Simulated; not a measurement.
# Ligand exchange: C2H8OSi + SiH3(SbH2) → C2H10OSi2 + SbH3

Species: C2H8OSi `CC[SiH2]O`, singlet; SiH3(SbH2), singlet; C2H10OSi2 `CC[SiH2]O[SiH3]`, singlet; SbH3 (stibine) `[SbH3]`, singlet. The partners trade H for SiH3: O–H and Sb–SiH3 bonds give way to O–SiH3 and Sb–H.

Shapes, held fixed at every level: PBE0-D4/def2-TZVP. Flexible molecules stand in one conformer, not always the lowest. Programs: an electronic-structure code. Electronic energies: no zero-point or thermal term.

| level | kind | ΔE (kJ/mol) | less CCSD(T)/def2-TZVPP |
| --- | --- | --- | --- |
| PBE-D4/def2-TZVPP | GGA | -51.3 | +23.2 |
| r2SCAN-D4/def2-TZVPP | meta-GGA | -67.4 | +7.1 |
| B3LYP-D4/def2-TZVPP | global hybrid | -74.9 | -0.4 |
| wB97M-V/def2-TZVPP | range-separated hybrid | -73.1 | +1.4 |
| B2PLYP/def2-TZVPP | double hybrid | -74.3 | +0.2 |
| MP2/def2-TZVPP | perturbation theory | -72.4 | +2.1 |
| CCSD/def2-TZVPP | coupled cluster or CI | -77.9 | -3.4 |
| CCSD(T)/def2-TZVPP | coupled cluster or CI | -74.5 | 0.0 |

The highest level, CCSD(T)/def2-TZVPP, gives ΔE = -74.5 kJ/mol; the levels span -77.9 to -51.3. The column of differences is taken from that level and isn't an error. No measured value is set beside it here. For atoms past krypton def2 sets carry core potentials with scalar relativity. Outer-core shells of Sb are correlated, in sets that cover them unevenly.

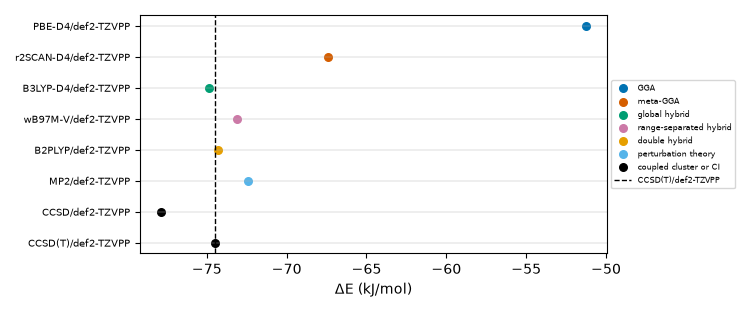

The values of the table, level by level.

Run times: 27 timed runs behind this (inputs of 4 to 15 atoms) needed 0.4 to 92 s of wall time each (median 3.5 s), on 2 to 4 threads of AMD EPYC 7R13 or Intel Xeon Platinum 8581C (where recorded), plus one NVIDIA H100 GPU for 6 of the runs. Some hosts and some GPUs were shared with other jobs. The program was a development build.
